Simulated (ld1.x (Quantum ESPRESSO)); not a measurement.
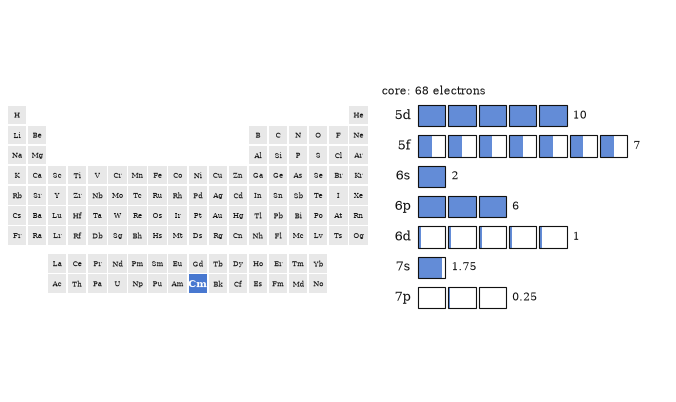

Left, the place of curium in the periodic table; right, the valence shells of the reference configuration: a box for each of the 2l + 1 orbitals, shaded by the share of the shell that is filled, with the electron count at the right.

**Cm: pseudopotential generation (part 1 of 2)**

System: curium (Cm, Z = 96), core [Xe] 4f14, reference valence 5d10 5f7 6s2 6p6 6d1 7s1.75 7p0.25, valence charge 28.
Method: TM potential, PBEsol, scalar-relativistic, made with ld1.x (Quantum ESPRESSO) 7.5.

## Input
```
 &input
   title='Cm', zed=96., rel=1, dft='PBESOL', iswitch=3,
   config='[Rn] 5f7 6d1 7s1.75 7p0.25',
   nld=4, rlderiv=2.65, eminld=-11.0, emaxld=5.0, deld=0.04
 /
 &inputp
   pseudotype=2, tm=.true., lloc=0,
   nlcc=.true., rcore=0.90,
   file_pseudopw='Cm.UPF', file_wfcaegen='ae.wfc', file_wfcncgen='nc.wfc', file_beta='beta', file_chi='chi'
 /
4
6P  2  1   6.00   0.00  2.45  2.45  0.0
5D  3  2  10.00   0.00  1.45  1.45  0.0
5F  4  3   7.00   0.00  1.65  1.65  0.0
6S  1  0   2.00   0.00  1.35  1.35  0.0
 &test
   configts(1)='5d10 5f7 6s2 6p6 6d1 7s1.75 7p0.25'
 /
```

## Input of the test run
```
 &input
   title='Cm', zed=96., rel=1, dft='PBESOL', iswitch=2,
   config='[Rn] 5f7 6d1 7s1.75 7p0.25'
 /
 &test
   file_pseudo='Cm.UPF', nconf=8,
   configts(1)='5d10 5f7 6s2 6p6 6d1 7s1.75 7p0.25',
   configts(2)='5d10 5f7 6s2 6p6 6d1 7s2 7p0',
   configts(3)='5d10 5f7 6s2 6p6 6d1 7s1 7p0',
   configts(4)='5d10 5f7 6s2 6p6 6d1 7s0 7p0',
   configts(5)='5d10 5f7 6s2 6p6 6d1 7s1.5 7p0',
   configts(6)='5d10 5f6 6s2 6p6 6d0 7s0 7p0',
   configts(7)='5d10 5f7 6s2 6p6 6d0 7s2 7p1',
   configts(8)='5d10 5f7 6s2 6p6 6d1 7s1 7p1'
 /
```

Hardware: 1 CPU thread, shared host.

Run as:
```bash
ld1.x < Cm.in > Cm.out
```

## Output
```
     Program LD1 v.7.5
     --------------------------- All-electron run ----------------------------

     Cm
     scalar relativistic calculation

     atomic number is 96.00
     dft =PBESOL   lsd =0 sic =0 latt =0  beta=0.20 tr2=1.0E-14
     Exchange-correlation= PBESOL
                           (   1   4  10   8   0   0   0)
     mesh =1295 r(mesh) = 100.54967 a.u. xmin = -7.00 dx = 0.01250
     1 Ry =  13.60569312 eV, c = 137.03599908

     n l     nl                  e(Ry)          e(Ha)          e(eV)
     1 0     1S 1( 2.00)     -9477.3040     -4738.6520   -128945.2895
     2 0     2S 1( 2.00)     -1801.6788      -900.8394    -24513.0885
     2 1     2P 1( 6.00)     -1471.5964      -735.7982    -20022.0896
     3 0     3S 1( 2.00)      -461.3162      -230.6581     -6276.5265
     3 1     3P 1( 6.00)      -370.7101      -185.3550     -5043.7672
     4 0     4S 1( 2.00)      -120.6685       -60.3342     -1641.7781
     4 1     4P 1( 6.00)       -91.1521       -45.5761     -1240.1876
     3 2     3D 1(10.00)      -297.6797      -148.8399     -4050.1390
     5 0     5S 1( 2.00)       -27.5410       -13.7705      -374.7140
     5 1     5P 1( 6.00)       -18.2131        -9.1065      -247.8017
     4 2     4D 1(10.00)       -63.3874       -31.6937      -862.4293
     6 0     6S 1( 2.00)        -4.1547        -2.0774       -56.5277
     5 2     5D 1(10.00)        -8.9220        -4.4610      -121.3900
     4 3     4F 1(14.00)       -34.6002       -17.3001      -470.7599
     6 1     6P 1( 6.00)        -1.9396        -0.9698       -26.3902
     5 3     5F 1( 7.00)        -0.5306        -0.2653        -7.2198
     6 2     6D 1( 1.00)        -0.1726        -0.0863        -2.3482
     7 0     7S 1( 1.75)        -0.3542        -0.1771        -4.8195
     7 1     7P 1( 0.25)        -0.0944        -0.0472        -1.2846

     final scf error:  6.1E-15 reached in  26 iterations

     Etot =  -62436.411635 Ry,  -31218.205817 Ha, -849490.656405 eV

     Ekin =   75004.682538 Ry,   37502.341269 Ha, 1020490.693394 eV
     Encl = -159495.733808 Ry,  -79747.866904 Ha,-2170050.008618 eV
     Eh   =   23059.912811 Ry,   11529.956406 Ha,  313746.097152 eV
     Exc  =   -1005.273176 Ry,    -502.636588 Ha,  -13677.438333 eV

     normalization and overlap integrals

     s(1S/1S) =  1.000000  <r> =   0.0128  <r2> =    0.0002  r(max) =   0.0075
     s(2S/2S) =  1.000000  <r> =   0.0536  <r2> =    0.0034  r(max) =   0.0450
     s(2P/2P) =  1.000000  <r> =   0.0507  <r2> =    0.0031  r(max) =   0.0392
     s(3S/3S) =  1.000000  <r> =   0.1386  <r2> =    0.0220  r(max) =   0.1285
     s(3P/3P) =  1.000000  <r> =   0.1439  <r2> =    0.0241  r(max) =   0.1318
     s(4S/4S) =  1.000000  <r> =   0.2987  <r2> =    0.1006  r(max) =   0.2860
     s(4P/4P) =  1.000000  <r> =   0.3239  <r2> =    0.1190  r(max) =   0.3082
     s(3D/3D) =  1.000000  <r> =   0.1312  <r2> =    0.0201  r(max) =   0.1079
     s(5S/5S) =  1.000000  <r> =   0.6126  <r2> =    0.4194  r(max) =   0.5831
     s(5P/5P) =  1.000000  <r> =   0.6923  <r2> =    0.5377  r(max) =   0.6526
     s(4D/4D) =  1.000000  <r> =   0.3352  <r2> =    0.1291  r(max) =   0.3082
     s(6S/6S) =  1.000000  <r> =   1.3429  <r2> =    2.0149  r(max) =   1.2345
     s(5D/5D) =  1.000000  <r> =   0.8044  <r2> =    0.7346  r(max) =   0.7303
     s(4F/4F) =  1.000000  <r> =   0.3275  <r2> =    0.1250  r(max) =   0.2653
     s(6P/6P) =  1.000000  <r> =   1.6811  <r2> =    3.1864  r(max) =   1.4891
     s(5F/5F) =  1.000000  <r> =   1.2300  <r2> =    1.8720  r(max) =   0.9145
     s(6D/6D) =  1.000000  <r> =   3.1380  <r2> =   11.9931  r(max) =   2.2494
     s(7S/7S) =  1.000000  <r> =   3.7860  <r2> =   16.2371  r(max) =   3.2322
     s(7P/7P) =  1.000000  <r> =   5.8493  <r2> =   39.6104  r(max) =   4.7028

     ------------------------ End of All-electron run ------------------------

     --------------------- Generating NC pseudopotential ---------------------

      Generating local pot.: lloc=0, matching radius rcloc =   1.3500

      Computing core charge for nlcc:

       r > 0.90 : true rho core
       r < 0.90 : rho core = a sin(br)/r    a=  19.49  b=   2.99

      Integrated core pseudo-charge :  10.37

      Wfc   6P  rcut= 2.425  Using Troullier-Martins method

      Wfc   5D  rcut= 1.434  Using Troullier-Martins method

      Wfc   5F  rcut= 1.666  Using Troullier-Martins method

     ------------------- End of pseudopotential generation -------------------

     --------------------------- All-electron run ----------------------------

     Cm
     scalar relativistic calculation

     atomic number is 96.00
     dft =PBESOL   lsd =0 sic =0 latt =0  beta=0.20 tr2=1.0E-14
     Exchange-correlation= PBESOL
                           (   1   4  10   8   0   0   0)
     mesh =1295 r(mesh) = 100.54967 a.u. xmin = -7.00 dx = 0.01250
     1 Ry =  13.60569312 eV, c = 137.03599908

     n l     nl                  e(Ry)          e(Ha)          e(eV)
     1 0     1S 1( 2.00)     -9477.3040     -4738.6520   -128945.2895
     2 0     2S 1( 2.00)     -1801.6788      -900.8394    -24513.0885
     2 1     2P 1( 6.00)     -1471.5964      -735.7982    -20022.0896
     3 0     3S 1( 2.00)      -461.3162      -230.6581     -6276.5265
     3 1     3P 1( 6.00)      -370.7101      -185.3550     -5043.7672
     4 0     4S 1( 2.00)      -120.6685       -60.3342     -1641.7781
     4 1     4P 1( 6.00)       -91.1521       -45.5761     -1240.1876
     3 2     3D 1(10.00)      -297.6797      -148.8399     -4050.1390
     5 0     5S 1( 2.00)       -27.5410       -13.7705      -374.7140
     5 1     5P 1( 6.00)       -18.2131        -9.1065      -247.8017
     4 2     4D 1(10.00)       -63.3874       -31.6937      -862.4293
     6 0     6S 1( 2.00)        -4.1547        -2.0774       -56.5277
     5 2     5D 1(10.00)        -8.9220        -4.4610      -121.3900
     4 3     4F 1(14.00)       -34.6002       -17.3001      -470.7599
     6 1     6P 1( 6.00)        -1.9396        -0.9698       -26.3902
     5 3     5F 1( 7.00)        -0.5306        -0.2653        -7.2198
     6 2     6D 1( 1.00)        -0.1726        -0.0863        -2.3482
     7 0     7S 1( 1.75)        -0.3542        -0.1771        -4.8195
     7 1     7P 1( 0.25)        -0.0944        -0.0472        -1.2846

     final scf error:  6.1E-15 reached in  26 iterations

     Etot =  -62436.411635 Ry,  -31218.205817 Ha, -849490.656405 eV

     Ekin =   75004.682538 Ry,   37502.341269 Ha, 1020490.693394 eV
     Encl = -159495.733808 Ry,  -79747.866904 Ha,-2170050.008618 eV
     Eh   =   23059.912811 Ry,   11529.956406 Ha,  313746.097152 eV
     Exc  =   -1005.273176 Ry,    -502.636588 Ha,  -13677.438333 eV

     normalization and overlap integrals

     s(1S/1S) =  1.000000  <r> =   0.0128  <r2> =    0.0002  r(max) =   0.0075
     s(2S/2S) =  1.000000  <r> =   0.0536  <r2> =    0.0034  r(max) =   0.0450
     s(2P/2P) =  1.000000  <r> =   0.0507  <r2> =    0.0031  r(max) =   0.0392
     s(3S/3S) =  1.000000  <r> =   0.1386  <r2> =    0.0220  r(max) =   0.1285
     s(3P/3P) =  1.000000  <r> =   0.1439  <r2> =    0.0241  r(max) =   0.1318
     s(4S/4S) =  1.000000  <r> =   0.2987  <r2> =    0.1006  r(max) =   0.2860
     s(4P/4P) =  1.000000  <r> =   0.3239  <r2> =    0.1190  r(max) =   0.3082
     s(3D/3D) =  1.000000  <r> =   0.1312  <r2> =    0.0201  r(max) =   0.1079
     s(5S/5S) =  1.000000  <r> =   0.6126  <r2> =    0.4194  r(max) =   0.5831
     s(5P/5P) =  1.000000  <r> =   0.6923  <r2> =    0.5377  r(max) =   0.6526
     s(4D/4D) =  1.000000  <r> =   0.3352  <r2> =    0.1291  r(max) =   0.3082
     s(6S/6S) =  1.000000  <r> =   1.3429  <r2> =    2.0149  r(max) =   1.2345
     s(5D/5D) =  1.000000  <r> =   0.8044  <r2> =    0.7346  r(max) =   0.7303
     s(4F/4F) =  1.000000  <r> =   0.3275  <r2> =    0.1250  r(max) =   0.2653
     s(6P/6P) =  1.000000  <r> =   1.6811  <r2> =    3.1864  r(max) =   1.4891
     s(5F/5F) =  1.000000  <r> =   1.2300  <r2> =    1.8720  r(max) =   0.9145
     s(6D/6D) =  1.000000  <r> =   3.1380  <r2> =   11.9931  r(max) =   2.2494
     s(7S/7S) =  1.000000  <r> =   3.7860  <r2> =   16.2371  r(max) =   3.2322
     s(7P/7P) =  1.000000  <r> =   5.8493  <r2> =   39.6104  r(max) =   4.7028

     ------------------------ End of All-electron run ------------------------

     Computing logarithmic derivative in   2.66291
     Computing logarithmic derivative in   2.66291
     Computing the partial wave expansion
       no projector for channel:   0
     R is outside the sphere for l=    1 j= 0.00
     R is outside the sphere for l=    2 j= 0.00
     R is outside the sphere for l=    3 j= 0.00

     ---------------------- Testing the pseudopotential ----------------------

     Cm
     scalar relativistic calculation

     atomic number is 96.00   valence charge is 28.00
     dft =PBESOL   lsd =0 sic =0 latt =0  beta=0.20 tr2=1.0E-14
     mesh =1295 r(mesh) = 100.54967 xmin = -7.00 dx = 0.01250

     n l     nl             e AE (Ry)        e PS (Ry)    De AE-PS (Ry)
     3 2     5D   1(10.00)       -8.92200       -8.92200        0.00000
     4 3     5F   1( 7.00)       -0.53065       -0.53065        0.00000
     1 0     6S   1( 2.00)       -4.15471       -4.15476        0.00005
     2 1     6P   1( 6.00)       -1.93964       -1.93964        0.00000
     4 2     6D   1( 1.00)       -0.17259       -0.12189       -0.05070  !
     2 0     7S   1( 1.75)       -0.35423       -0.35934        0.00511  !
     3 1     7P   1( 0.25)       -0.09442       -0.09680        0.00238

     eps = 1.3E-15  iter = 19

     Etot =  -62436.411635 Ry,  -31218.205817 Ha, -849490.656405 eV
     Etotps =  -650.556595 Ry,    -325.278297 Ha,   -8851.273387 eV

     Ekin =     289.998084 Ry,     144.999042 Ha,    3945.624938 eV
     Encl =   -1087.176040 Ry,    -543.588020 Ha,  -14791.783574 eV
     Ehrt =     531.167372 Ry,     265.583686 Ha,    7226.900260 eV
     Ecxc =     -69.484884 Ry,     -34.742442 Ha,    -945.390013 eV
     (Ecc =     -15.699867 Ry,      -7.849934 Ha,    -213.607577 eV)
     Epseu=    -315.061126 Ry,    -157.530563 Ha,   -4286.624998 eV

     ---------------------- End of pseudopotential test ----------------------
```

## Output of the test run (extracts)
```
     ---------------------- Testing the pseudopotential ----------------------

     Cm
     scalar relativistic calculation

     atomic number is 96.00   valence charge is 28.00
     dft =PBESOL   lsd =0 sic =0 latt =0  beta=0.20 tr2=1.0E-14
     mesh =1295 r(mesh) = 100.54967 xmin = -7.00 dx = 0.01250

     n l     nl             e AE (Ry)        e PS (Ry)    De AE-PS (Ry)
     3 2     5D   1(10.00)       -8.92200       -8.92200        0.00000
     4 3     5F   1( 7.00)       -0.53065       -0.53065        0.00000
     1 0     6S   1( 2.00)       -4.15471       -4.15476        0.00005
     2 1     6P   1( 6.00)       -1.93964       -1.93964        0.00000
     4 2     6D   1( 1.00)       -0.17259       -0.12189       -0.05070  !
     2 0     7S   1( 1.75)       -0.35423       -0.35934        0.00511  !
     3 1     7P   1( 0.25)       -0.09442       -0.09680        0.00238

     eps = 1.0E-15  iter = 17

     Etot =  -62436.411635 Ry,  -31218.205818 Ha, -849490.656407 eV
     Etotps =  -650.556594 Ry,    -325.278297 Ha,   -8851.273378 eV

     Ekin =     289.998086 Ry,     144.999043 Ha,    3945.624968 eV
     Encl =   -1087.176039 Ry,    -543.588019 Ha,  -14791.783551 eV
     Ehrt =     531.167371 Ry,     265.583685 Ha,    7226.900247 eV
     Ecxc =     -69.484884 Ry,     -34.742442 Ha,    -945.390014 eV
     (Ecc =     -15.699867 Ry,      -7.849934 Ha,    -213.607577 eV)
     Epseu=    -315.061128 Ry,    -157.530564 Ha,   -4286.625028 eV

     ---------------------- End of pseudopotential test ----------------------

     ---------------------- Testing the pseudopotential ----------------------

     Cm
     scalar relativistic calculation

     atomic number is 96.00   valence charge is 28.00
     dft =PBESOL   lsd =0 sic =0 latt =0  beta=0.20 tr2=1.0E-14
     mesh =1295 r(mesh) = 100.54967 xmin = -7.00 dx = 0.01250

     n l     nl             e AE (Ry)        e PS (Ry)    De AE-PS (Ry)
     3 2     5D   1(10.00)       -8.89173       -8.89480        0.00307
     4 3     5F   1( 7.00)       -0.50037       -0.50353        0.00316
     1 0     6S   1( 2.00)       -4.12400       -4.12736        0.00336
     2 1     6P   1( 6.00)       -1.90919       -1.91250        0.00331
     4 2     6D   1( 1.00)       -0.14932       -0.10255       -0.04677  !
     2 0     7S   1( 2.00)       -0.33498       -0.34160        0.00662  !
     3 1     7P   1( 0.00)       -0.07955       -0.08508        0.00553  !

     eps = 8.5E-15  iter = 19

     Etot =  -62436.475994 Ry,  -31218.237997 Ha, -849491.532050 eV
     Etotps =  -650.621483 Ry,    -325.310741 Ha,   -8852.156233 eV
     dEtot_ae =      -0.064359 Ry
     dEtot_ps =      -0.064889 Ry,   Delta E=       0.000530 Ry

     Ekin =     289.943549 Ry,     144.971774 Ha,    3944.882948 eV
     Encl =   -1087.931307 Ry,    -543.965654 Ha,  -14802.059506 eV
     Ehrt =     531.907276 Ry,     265.953638 Ha,    7236.967172 eV
     Ecxc =     -69.518374 Ry,     -34.759187 Ha,    -945.845666 eV
     (Ecc =     -15.699867 Ry,      -7.849934 Ha,    -213.607577 eV)
     Epseu=    -315.022626 Ry,    -157.511313 Ha,   -4286.101182 eV

     ---------------------- End of pseudopotential test ----------------------

     ---------------------- Testing the pseudopotential ----------------------

     Cm
     scalar relativistic calculation

     atomic number is 96.00   valence charge is 28.00
     dft =PBESOL   lsd =0 sic =0 latt =0  beta=0.20 tr2=1.0E-14
     mesh =1295 r(mesh) = 100.54967 xmin = -7.00 dx = 0.01250

     n l     nl             e AE (Ry)        e PS (Ry)    De AE-PS (Ry)
     3 2     5D   1(10.00)       -9.36493       -9.37065        0.00572  !
     4 3     5F   1( 7.00)       -0.97332       -0.97792        0.00460
     1 0     6S   1( 2.00)       -4.59854       -4.60250        0.00396
     2 1     6P   1( 6.00)       -2.38313       -2.38600        0.00288
     4 2     6D   1( 1.00)       -0.57819       -0.52604       -0.05216  !
     2 0     7S   1( 1.00)       -0.72878       -0.75167        0.02289  !
     3 1     7P   1( 0.00)       -0.39938       -0.42757        0.02819  !

     eps = 8.2E-15  iter = 15

     Etot =  -62435.948403 Ry,  -31217.974201 Ha, -849484.353814 eV
     Etotps =  -650.080409 Ry,    -325.040204 Ha,   -8844.794546 eV
     dEtot_ae =       0.463232 Ry
     dEtot_ps =       0.476185 Ry,   Delta E=      -0.012953 Ry

     Ekin =     290.135034 Ry,     145.067517 Ha,    3947.488241 eV
     Encl =   -1074.680668 Ry,    -537.340334 Ha,  -14621.775377 eV
     Ehrt =     518.940554 Ry,     259.470277 Ha,    7060.545922 eV
     Ecxc =     -69.109734 Ry,     -34.554867 Ha,    -940.285827 eV
     (Ecc =     -15.699867 Ry,      -7.849934 Ha,    -213.607577 eV)
     Epseu=    -315.365595 Ry,    -157.682797 Ha,   -4290.767505 eV

     ---------------------- End of pseudopotential test ----------------------

     ---------------------- Testing the pseudopotential ----------------------

     Cm
     scalar relativistic calculation

     atomic number is 96.00   valence charge is 28.00
     dft =PBESOL   lsd =0 sic =0 latt =0  beta=0.20 tr2=1.0E-14
     mesh =1295 r(mesh) = 100.54967 xmin = -7.00 dx = 0.01250

     n l     nl             e AE (Ry)        e PS (Ry)    De AE-PS (Ry)
     3 2     5D   1(10.00)       -9.91235       -9.92607        0.01372  !
     4 3     5F   1( 7.00)       -1.51942       -1.53059        0.01118  !
     1 0     6S   1( 2.00)       -5.14766       -5.15669        0.00903  !
     2 1     6P   1( 6.00)       -2.92835       -2.93579        0.00744  !
     4 2     6D   1( 1.00)       -1.06583       -1.01655       -0.04928  !
     2 0     7S   1( 0.00)       -1.16038       -1.21333        0.05295  !
     3 1     7P   1( 0.00)       -0.76060       -0.82790        0.06729  !

     eps = 3.1E-15  iter = 14

     Etot =  -62435.007173 Ry,  -31217.503586 Ha, -849471.547726 eV
     Etotps =  -649.101247 Ry,    -324.550623 Ha,   -8831.472369 eV
     dEtot_ae =       1.404462 Ry
     dEtot_ps =       1.455347 Ry,   Delta E=      -0.050885 Ry

     Ekin =     290.253522 Ry,     145.126761 Ha,    3949.100350 eV
     Encl =   -1059.215165 Ry,    -529.607582 Ha,  -14411.356482 eV
     Ehrt =     504.325619 Ry,     252.162809 Ha,    6861.699601 eV
     Ecxc =     -68.634894 Ry,     -34.317447 Ha,    -933.825311 eV
     (Ecc =     -15.699867 Ry,      -7.849934 Ha,    -213.607577 eV)
     Epseu=    -315.830328 Ry,    -157.915164 Ha,   -4297.090526 eV

     ---------------------- End of pseudopotential test ----------------------

     ---------------------- Testing the pseudopotential ----------------------

     Cm
     scalar relativistic calculation

     atomic number is 96.00   valence charge is 28.00
     dft =PBESOL   lsd =0 sic =0 latt =0  beta=0.20 tr2=1.0E-14
     mesh =1295 r(mesh) = 100.54967 xmin = -7.00 dx = 0.01250

     n l     nl             e AE (Ry)        e PS (Ry)    De AE-PS (Ry)
     3 2     5D   1(10.00)       -9.11749       -9.12041        0.00292
     4 3     5F   1( 7.00)       -0.72611       -0.72853        0.00243
     1 0     6S   1( 2.00)       -4.35035       -4.35260        0.00225
     2 1     6P   1( 6.00)       -2.13556       -2.13725        0.00169
     4 2     6D   1( 1.00)       -0.35487       -0.30362       -0.05125  !
     2 0     7S   1( 1.50)       -0.52592       -0.53834        0.01242  !
     3 1     7P   1( 0.00)       -0.23264       -0.24697        0.01433  !

     eps = 5.3E-15  iter = 14

     Etot =  -62436.261476 Ry,  -31218.130738 Ha, -849488.613389 eV
     Etotps =  -650.402325 Ry,    -325.201163 Ha,   -8849.174446 eV
     dEtot_ae =       0.150159 Ry
     dEtot_ps =       0.154269 Ry,   Delta E=      -0.004110 Ry

     Ekin =     290.050478 Ry,     145.025239 Ha,    3946.337795 eV
     Encl =   -1081.649364 Ry,    -540.824682 Ha,  -14716.589317 eV
     Ehrt =     525.702367 Ry,     262.851183 Ha,    7152.545077 eV
     Ecxc =     -69.325817 Ry,     -34.662909 Ha,    -943.225797 eV
     (Ecc =     -15.699867 Ry,      -7.849934 Ha,    -213.607577 eV)
     Epseu=    -315.179989 Ry,    -157.589994 Ha,   -4288.242205 eV

     ---------------------- End of pseudopotential test ----------------------
```

(Continued in part 2.) Outcome of the run: generated; the pseudo-atom misses its reference levels by up to 0.69 eV (6d, which has no pseudo-wave of its own).

Run time: the run behind this took 3.8 s of wall time on one thread (processor not recorded).
